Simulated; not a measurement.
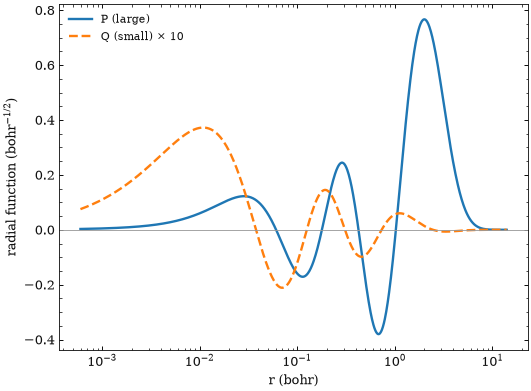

The Po²⁺ ion in the configuration [Xe] 4f14 5d10 6s2 6p2 (open shells shared over both j by 2j + 1). Theory: Dirac Kohn-Sham, PBE, spin-unpolarised, spherical densities, point nucleus (computed with the in-house radial solver).

The plot shows the large and small radial components of the 6p1/2 spinor.

Q: Describe it and give its main numbers.

Answer: The spinor has κ = 1: the large component has l = 1 and 4 radial nodes (r = 0.0607, 0.179, 0.425 and 1.03 bohr), the small one has l = 0. The small component carries 0.011 % of the norm; ⟨r⟩ = 2.30 bohr and the eigenvalue is −23.5 eV.

Timing: the run behind this took 0.38 s on one thread (processor not recorded).
